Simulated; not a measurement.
## Single-point calculation, with input and output: La$_{4}$Mg$_{8}$N (charge +1)

System: La$_{4}$Mg$_{8}$N (slab, 13 atoms in the cell, total charge +1).
Method: DFT, PBEsol, plane waves, PAW.

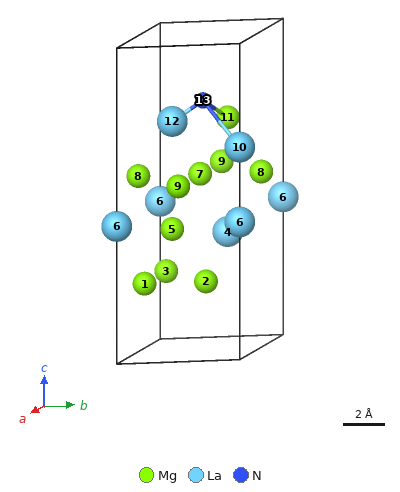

Figure 1. The input geometry (ball-and-stick view of the cell of the calculation, with the vacuum cut short, seen slightly off an axis; atoms are numbered from 1 in the order of the input).

### The input
```yaml
crystal:
  lattice:
    - [6.1390698644, 0.0, 0.0]
    - [-3.0695349322, 5.3165904582, 0.0]
    - [0.0, 0.0, 27.1453605259]
  atoms:
    - { symbol: Mg, position: [0.8333333333, 0.1666666667, 0.3131290148] }
    - { symbol: Mg, position: [0.8333333333, 0.6666666667, 0.3131290148] }
    - { symbol: Mg, position: [0.3333333333, 0.1666666667, 0.3131290148] }
    - { symbol: La, position: [0.3333333333, 0.6666666667, 0.3823746814] }
    - { symbol: Mg, position: [0.6666666667, 0.3333333333, 0.4054565702] }
    - { symbol: La, position: [0.0, 0.0, 0.4285384591] }
    - { symbol: Mg, position: [0.4992379591, 0.5007620409, 0.4987278677] }
    - { symbol: Mg, position: [0.4992379591, -0.0015240818, 0.4987278677] }
    - { symbol: Mg, position: [0.0015240818, 0.5007620409, 0.4987278677] }
    - { symbol: La, position: [0.0, 0.0, 0.5675278382] }
    - { symbol: Mg, position: [0.3333333333, 0.6666666667, 0.5945432824] }
    - { symbol: La, position: [0.6666666667, 0.3333333333, 0.6051744959] }
    - { symbol: "N", position: [0.6666666667, 0.5833333333, 0.6421206375] }
basis:
  ecutwfc: "300 eV"
kpoints:
  mp_grid: { grid: [6, 6, 1] }
hamiltonian:
  xc: pbesol
scf:
  occupations: { method: gaussian, width: 0.1 }
output:
  forces: true
  eigenvalues: true
efield:
  axis: 3
  dipole_correction: true
  ramp_width: 0.04
total_charge: 1
```

Machine: 4 threads of Intel Xeon @ 2.70GHz, 189 GiB of memory available, shared host.

Command:
```bash
dft run input.yaml --threads 4 --pin off --max-ram 10240MiB --backend cpu --events-out ev --progress --plain --runs-dir out
```

### Output
```
Error: efield: with total_charge ≠ 0 without external_charges — the saw-weighted dipole of a charged cell depends on the ramp position (the isolated-slab reference a dipole correction restores does not exist for a charged slab), so the field energy is ill-defined under the jellium convention; neutralise the cell or drop the efield: block, which crystal.periodic lets a charged slab do
```

### What the run reported

```tsv
quantity	value
outcome	refused by the program
```

### Diagnosis

Settings chosen away from the usual ones: total_charge set to 1; basis.ecutwfc set to 300 eV (from 420). The program refused the input: “efield: with total_charge ≠ 0 without external_charges — the saw-weighted dipole of a charged cell depends on the ramp position (the isolated-slab reference a dipole correction restores does not exist for a charged slab), so the field energy is ill-defined under the jellium convention …”

The run behind this (13 atoms in its input) lasted 0.03 s of wall time on 4 threads of Intel Xeon at 2.7 GHz. The machine was shared with other jobs. The program was a development build.
